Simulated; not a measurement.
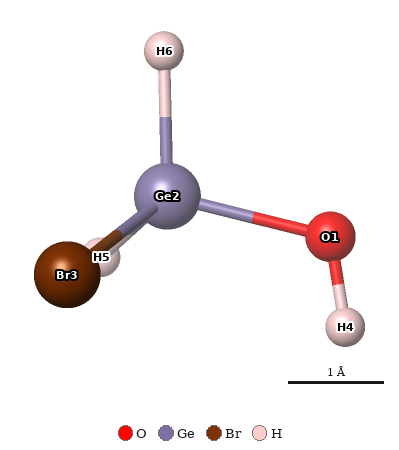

**Figure 1.** The structure as given in the input (ball-and-stick view, seen at a tilt; atoms are numbered from 1 in the order of the input). Sticks mark near contacts.

Run report: GeH3BrO, nudged elastic band

GeH3BrO, computed with RKS PBE0-D4/def2-mTZVP.

It belongs to a series of runs on one base structure; here: band between the two ends. Figures and captions count atoms from 1; the log counts them from 0 in places.

### What the program printed
```
Engine: dft, x86_64-unknown-linux-gnu
Functional definition: PBE0
  parameter a = 0.25
  parameter kappa = 0.804
  parameter beta = 0.06672455060314922
  exchange = (1 - a)*pbe_x(kappa = kappa, mu = beta*pi^2/3) + a*exact_x
  correlation = pbe_c(beta = beta)
1050 factors; integrals over basis functions are off by at most 4.9e-4 eV
mean field evaluation 1: about -128640.6731 eV, gradient 5.5e1 eV
mean field evaluation 2: about -128624.9849 eV, gradient 1.1e2 eV
mean field evaluation 4: about -128645.2971 eV, gradient 5.0e0 eV
mean field evaluation 8: about -128645.3426 eV, gradient 7.5e-2 eV
mean field -128645.34262737 eV, -4727.6291426108 hartree, gradient 5.0e-5 eV, S^2 0.000000; 0 other end points of the search recorded, 0 dependent functions left out
the calculation of the forces begins
reference -128645.34265356 eV, -4727.6291435731 hartree; 39, 39 occupied and 66, 66 virtual orbitals, 1050 factors
1050 factors; integrals over basis functions are off by at most 9.8e-4 eV
mean field evaluation 16: about -128641.2064 eV, gradient 4.7e1 eV
mean field -128644.61254947 eV, -4727.6023127428 hartree, gradient 7.9e-5 eV, S^2 0.000000; 0 other end points of the search recorded, 0 dependent functions left out
[... from here on the field's lines of each further geometry are left out, up to the last ...]
NEB iter   1: max|band force component| = 9.171e0 eV/Å  barrier→ = 4.5918 eV  barrier← = 3.8705 eV  Δτ_max = 0.2000 Å  (179 SCF iters)
NEB iter   2: max|band force component| = 4.095e0 eV/Å  barrier→ = 3.2548 eV  barrier← = 2.5335 eV  Δτ_max = 0.1963 Å  (152 SCF iters)
NEB iter   3: max|band force component| = 1.624e0 eV/Å  barrier→ = 2.6323 eV  barrier← = 1.9110 eV  Δτ_max = 0.1903 Å  (152 SCF iters)
NEB iter   4: max|band force component| = 6.714e-1 eV/Å  barrier→ = 2.2314 eV  barrier← = 1.5101 eV  Δτ_max = 0.1706 Å  (150 SCF iters)
NEB iter   5: max|band force component| = 6.276e-1 eV/Å  barrier→ = 1.9916 eV  barrier← = 1.2702 eV  Δτ_max = 0.1891 Å  (147 SCF iters)
NEB iter   6: max|band force component| = 5.071e-1 eV/Å  barrier→ = 1.9928 eV  barrier← = 1.2714 eV  Δτ_max = 0.1882 Å  (146 SCF iters)
NEB iter   7: max|band force component| = 3.212e0 eV/Å  barrier→ = 1.8953 eV  barrier← = 1.1740 eV  Δτ_max = 0.0865 Å  (145 SCF iters)
NEB iter   8: max|band force component| = 6.721e-1 eV/Å  barrier→ = 1.7733 eV  barrier← = 1.0520 eV  Δτ_max = 0.0492 Å  (144 SCF iters)
NEB iter   9: max|band force component| = 1.769e0 eV/Å  barrier→ = 1.7447 eV  barrier← = 1.0234 eV  CI = image 4  Δτ_max = 0.1001 Å  (156 SCF iters)
NEB iter  10: max|band force component| = 1.817e0 eV/Å  barrier→ = 2.0885 eV  barrier← = 1.3672 eV  CI = image 4  Δτ_max = 0.2000 Å  (148 SCF iters)
NEB iter  11: max|band force component| = 2.358e0 eV/Å  barrier→ = 2.7074 eV  barrier← = 1.9860 eV  CI = image 4  Δτ_max = 0.1002 Å  (150 SCF iters)
NEB iter  12: max|band force component| = 2.355e0 eV/Å  barrier→ = 2.6737 eV  barrier← = 1.9524 eV  CI = image 4  Δτ_max = 0.1252 Å  (148 SCF iters)
NEB iter  13: max|band force component| = 6.236e-1 eV/Å  barrier→ = 2.5598 eV  barrier← = 1.8385 eV  CI = image 4  Δτ_max = 0.0787 Å  (150 SCF iters)
NEB iter  14: max|band force component| = 2.141e-1 eV/Å  barrier→ = 2.5158 eV  barrier← = 1.7945 eV  CI = image 4  Δτ_max = 0.0270 Å  (146 SCF iters)
NEB iter  15: max|band force component| = 8.052e-2 eV/Å  barrier→ = 2.5139 eV  barrier← = 1.7925 eV  CI = image 4  Δτ_max = 0.0196 Å  (129 SCF iters)
the calculation of the forces begins
reference -128644.41868071 eV, -4727.5951881973 hartree; 39, 39 occupied and 66, 66 virtual orbitals, 1050 factors
1050 factors; integrals over basis functions are off by at most 6.7e-4 eV
mean field evaluation 704: about -128642.8178 eV, gradient 5.6e-1 eV
mean field -128642.83164656 eV, -4727.5368657680 hartree, gradient 1.1e-5 eV, S^2 0.000000; 1 other end points of the search recorded, 0 dependent functions left out
the calculation of the forces begins
reference -128642.83167105 eV, -4727.5368666681 hartree; 39, 39 occupied and 66, 66 virtual orbitals, 1050 factors
NEB iter  16: max|band force component| = 3.534e-2 eV/Å  barrier→ = 2.5128 eV  barrier← = 1.7915 eV  CI = image 4  Δτ_max = 0.0000 Å  (276 SCF iters)
```

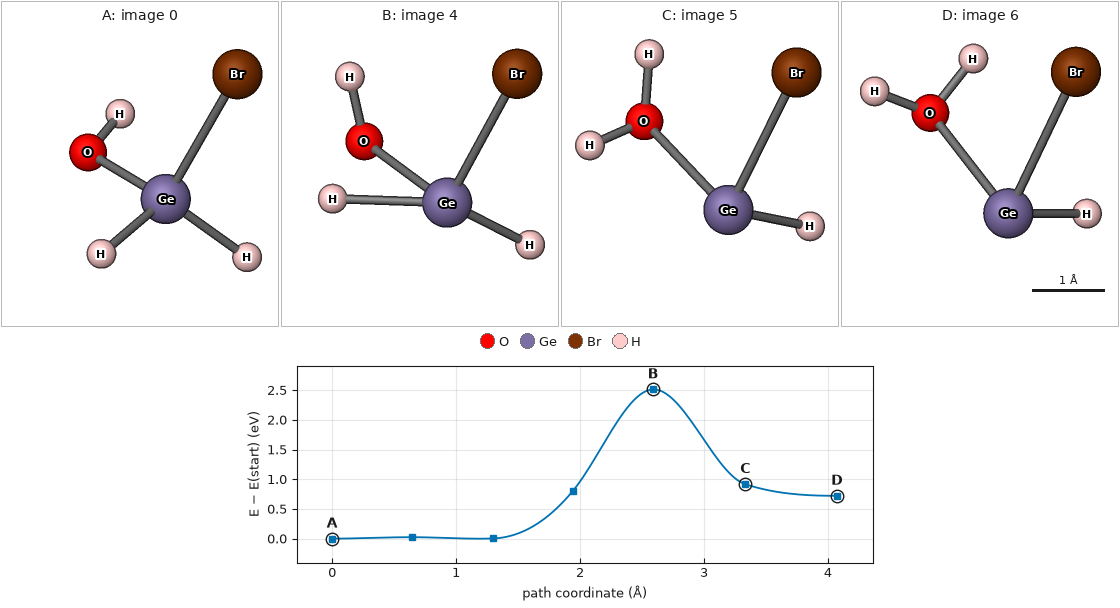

**Figure 2.** Images of the last band (counted from 0; ball-and-stick, seen at a tilt) above the energy along the path; the line is a cubic interpolation that uses the forces. The highest image is number 4, 2.513 eV above the start and 1.791 eV above the end (the climbing image); the end lies 0.721 eV above the start. The path is 4.07 Å long. The band converged in 16 iterations.

```
Total energy: -128642.92620569 eV, -4727.5403407518 hartree
Atom 0 at    -0.170998    -1.281429     0.059875 Å, force    -0.028762     0.011675     0.006174 eV/Å
Atom 1 at     0.627833     0.545539     0.091335 Å, force     0.003107    -0.025698    -0.035103 eV/Å
Atom 2 at    -1.170553     1.944570    -0.390449 Å, force     0.001660     0.004675     0.007039 eV/Å
Atom 3 at    -1.126573    -1.213220     0.210514 Å, force     0.003981    -0.020083    -0.022284 eV/Å
Atom 4 at     1.474711     0.578604    -1.207164 Å, force     0.000314     0.012687     0.009393 eV/Å
Atom 5 at     0.407680    -0.638065     1.189590 Å, force     0.019700     0.016745     0.034781 eV/Å
Dipole moment:     0.108438    -0.101680     0.147534 e Å
this run last wrote the band of iteration 16 to [file]
```

### The last band as extended XYZ (Å, eV, eV/Å)
```
6
Properties=species:S:1:pos:R:3:forces:R:3 image=0 energy=-128645.43896
O    -0.5362   -1.3241    0.1169    0.0090  -0.0043   0.0146
Ge    0.3658    0.1980    0.1406   -0.0035   0.0088   0.0043
Br   -1.1095    1.9691   -0.0791    0.0026   0.0008  -0.0016
H    -1.0245   -1.4650   -0.7015   -0.0154  -0.0081  -0.0151
H     1.3346    0.2955   -1.0461    0.0056   0.0042  -0.0018
H     1.0120    0.2625    1.5229    0.0018  -0.0014  -0.0005
6
Properties=species:S:1:pos:R:3:forces:R:3 image=1 energy=-128645.41393
O    -0.3630   -1.3884   -0.1788    0.0004   0.0001  -0.0016
Ge    0.4263    0.1738    0.0948    0.0001  -0.0001  -0.0004
Br   -1.1723    1.8290   -0.1544   -0.0001   0.0002  -0.0003
H    -1.3038   -1.3042   -0.3685   -0.0004   0.0000   0.0020
H     1.5042    0.3900   -0.9730    0.0005   0.0003   0.0002
H     0.9507    0.2359    1.5337   -0.0006  -0.0004   0.0000
6
Properties=species:S:1:pos:R:3:forces:R:3 image=2 energy=-128645.43597
O    -0.3847   -1.2940   -0.4872   -0.0220   0.0005  -0.0391
Ge    0.3906    0.2107    0.0282   -0.0149  -0.0187  -0.0007
Br   -1.1075    1.9607   -0.2056    0.0062   0.0030   0.0260
H    -1.1632   -1.5045    0.0409   -0.0074  -0.0394  -0.0240
H     1.5511    0.4421   -0.9381    0.0036  -0.0278   0.0191
H     0.7559    0.1209    1.5155    0.0344   0.0825   0.0187
6
Properties=species:S:1:pos:R:3:forces:R:3 image=3 energy=-128644.63395
O    -0.2595   -1.2973   -0.2844   -0.4398  -0.0657  -1.2742
Ge    0.4700    0.3105    0.0433   -0.5944  -0.9986  -0.3615
Br   -1.1448    1.9358   -0.3289    0.1348  -0.0016   0.2581
H    -1.1323   -1.2918    0.1255   -0.0601  -0.2593  -0.0430
H     1.5401    0.6054   -1.0236    0.1032  -0.0918   0.4504
H     0.5685   -0.3266    1.4217    0.8562   1.4170   0.9702
6
Properties=species:S:1:pos:R:3:forces:R:3 image=4 energy=-128642.92618
O    -0.1710   -1.2814    0.0599   -0.0288   0.0117   0.0062
Ge    0.6278    0.5455    0.0913    0.0031  -0.0257  -0.0351
Br   -1.1706    1.9446   -0.3904    0.0017   0.0047   0.0070
H    -1.1266   -1.2132    0.2105    0.0040  -0.0201  -0.0223
H     1.4747    0.5786   -1.2072    0.0003   0.0127   0.0094
H     0.4077   -0.6381    1.1896    0.0197   0.0167   0.0348
6
Properties=species:S:1:pos:R:3:forces:R:3 image=5 energy=-128644.52131
O    -0.0851   -1.1596    0.3015    0.1057   0.1341   0.2588
Ge    0.8917    0.8241    0.0517    0.3014   0.3543   0.0037
Br   -1.1823    1.9010   -0.4684   -0.0574  -0.0701  -0.0716
H    -1.0523   -1.0681    0.2651    0.1209   0.1189  -0.0582
H     1.3177    0.4823   -1.4325   -0.1418  -0.0156  -0.1749
H     0.1524   -1.0438    1.2362   -0.3287  -0.5217   0.0422
6
Properties=species:S:1:pos:R:3:forces:R:3 image=6 energy=-128644.71763
O     0.0580   -1.0492    0.4653    0.0016  -0.0061   0.0071
Ge    1.0645    0.8602   -0.0610   -0.0052   0.0039  -0.0119
Br   -1.1717    1.7858   -0.2944   -0.0003   0.0015   0.0058
H    -0.7838   -0.9494   -0.0090    0.0001   0.0019   0.0034
H     1.0572    0.2819   -1.5481    0.0053  -0.0037   0.0095
H    -0.1821   -0.9933    1.4009   -0.0015   0.0025  -0.0138
```

This output came from the following input.

### Input
```yaml
crystal:
  periodic: [false, false, false]
  atoms:
    - { symbol: O, position_ang: [-0.536193, -1.324105, 0.116867] }
    - { symbol: Ge, position_ang: [0.36576, 0.198013, 0.140578] }
    - { symbol: Br, position_ang: [-1.109518, 1.96912, -0.079092] }
    - { symbol: H, position_ang: [-1.024502, -1.465005, -0.701531] }
    - { symbol: H, position_ang: [1.334553, 0.295499, -1.046056] }
    - { symbol: H, position_ang: [1.012, 0.262477, 1.522935] }
basis:
  gaussian: { orbitals: def2-mTZVP }
hamiltonian:
  xc: pbe0
  dispersion: d4
neb:
  order_check: false
  images: 5
  f_tol: 0.05
  max_iterations: 60
  final_atoms:
    - { symbol: O, position_ang: [0.05801717, -1.04921021, 0.46527646] }
    - { symbol: Ge, position_ang: [1.06448828, 0.86019718, -0.06102474] }
    - { symbol: Br, position_ang: [-1.17171542, 1.78575405, -0.29438173] }
    - { symbol: H, position_ang: [-0.78379953, -0.94939784, -0.00895445] }
    - { symbol: H, position_ang: [1.05722882, 0.28191733, -1.54807341] }
    - { symbol: H, position_ang: [-0.18211933, -0.99326151, 1.40085887] }
  initial_path:
    images:
      - { positions_ang: [[-0.536193, -1.324105, 0.116867], [0.36576, 0.198013, 0.140578], [-1.109518, 1.96912, -0.079092], [-1.024502, -1.465005, -0.701531], [1.334553, 0.295499, -1.046056], [1.012, 0.262477, 1.522935]] }
      - { positions_ang: [[-0.45407118, -1.27689742, 0.22427639], [0.3966685, 0.27423509, 0.14192977], [-1.13387718, 2.00658735, -0.10734271], [-0.94415319, -1.40897332, -0.60652889], [1.33957441, 0.3061865, -1.07737766], [0.83795864, 0.0348608, 1.3787441]] }
      - { positions_ang: [[-0.37194936, -1.22968983, 0.33168578], [0.427577, 0.35045718, 0.14328155], [-1.15823636, 2.0440547, -0.13559342], [-0.86380439, -1.35294164, -0.51152678], [1.34459583, 0.31687399, -1.10869932], [0.66391729, -0.19275539, 1.23455319]] }
      - { positions_ang: [[-0.28982755, -1.18248225, 0.43909517], [0.4584855, 0.42667927, 0.14463332], [-1.18259554, 2.08152204, -0.16384413], [-0.78345558, -1.29690996, -0.41652466], [1.34961724, 0.32756149, -1.14002099], [0.48987593, -0.42037159, 1.09036229]] }
      - { positions_ang: [[-0.17387931, -1.13805823, 0.44782227], [0.66048642, 0.57118524, 0.07608063], [-1.17896883, 1.98293271, -0.20735666], [-0.78357023, -1.18107259, -0.28066793], [1.25215444, 0.31234677, -1.27603846], [0.26587751, -0.6113349, 1.19386115]] }
      - { positions_ang: [[-0.05793107, -1.09363422, 0.45654936], [0.86248735, 0.71569121, 0.00752794], [-1.17534213, 1.88434338, -0.25086919], [-0.78368488, -1.06523521, -0.14481119], [1.15469163, 0.29713205, -1.41205593], [0.04187909, -0.8022982, 1.29736001]] }
      - { positions_ang: [[0.05801717, -1.04921021, 0.46527646], [1.06448828, 0.86019718, -0.06102474], [-1.17171542, 1.78575405, -0.29438173], [-0.78379953, -0.94939784, -0.00895445], [1.05722882, 0.28191733, -1.54807341], [-0.18211933, -0.99326151, 1.40085887]] }
```

Run as:
```bash
dft run input.yaml --threads 2 --pin off --max-ram 3072MiB --backend cpu --events-out ev --progress --plain --runs-dir out
```

### Summary

| quantity | value |
| --- | --- |
| outcome | converged |
| highest image above the start | 2.513 eV |
| highest image above the end | 1.792 eV |
| hardware | 2 threads of Intel Xeon @ 2.50GHz (Skylake/Cascade Lake), 16 GiB of memory available, shared host |
| wall time | 4.3 min (CPU time 8.1 min) |
| peak memory | 0.28 GiB |

Whether the highest image is a saddle point, and of what order, was not checked.
